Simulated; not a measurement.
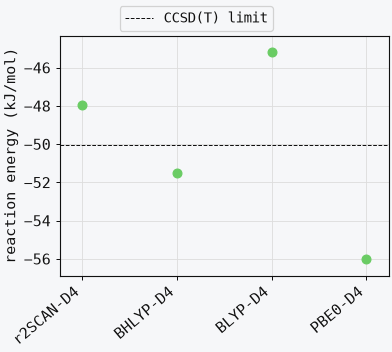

Electronic reaction energy of CH₆OSn (C[O][SnH3]) + CH₄S₂ (CSS) → CH₆S₂Sn (CS[S][SnH3]) + CH₄O (CO) (SMILES in brackets) at several levels (functionals in def2-TZVPP unless a basis is named), isolated molecules at PBE0-D4 triple-zeta geometries, minima by their frequencies, no zero-point or thermal terms. The line is frozen-core CCSD(T) at the basis limit (MP2 extrapolated from triple and quadruple zeta, plus CCSD(T) less MP2 in a smaller set). Core potentials past Kr.

Question: What range do the values span, the line included?

Answer: From −56.0 kJ/mol (PBE0-D4) to −45.2 kJ/mol (BLYP-D4).

Question: Give the values.

Answer:
```csv
level,kJ/mol,less CCSD(T) limit
r2SCAN-D4,−48.0,2.1
BHLYP-D4,−51.5,−1.5
BLYP-D4,−45.2,4.9
PBE0-D4,−56.0,−6.0
CCSD(T) limit,−50.1,0.0
```

Note: outer-core shells are correlated without core-valence functions, which makes the correlated values less sure; spin-orbit coupling is left out, and with Sn it can shift these values; one conformer of each flexible molecule.
